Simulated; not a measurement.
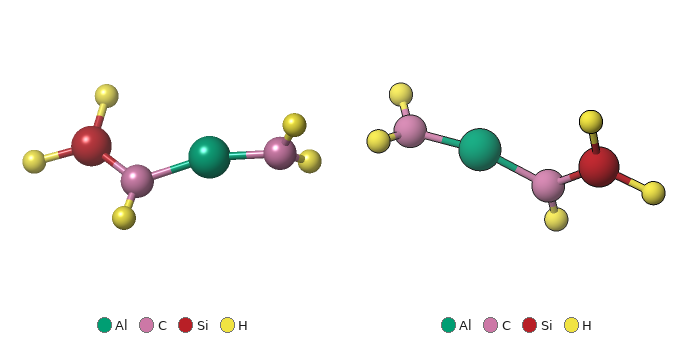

The same structure drawn twice, from different directions.

Computed geometry: PBE-D4/def2-SVP optimisation. No frequency run is at hand to confirm it as a minimum.

Identify the structure.

Formula C₂H₅AlSi. Coordination, clear cases only: 1 C trigonal planar; 1 Si trigonal planar.

The run behind this (9 atoms in its input) took 29 s (wall time) on 2 threads of AMD EPYC 7B13. The host was shared, so the time is rough. The program was a development build.
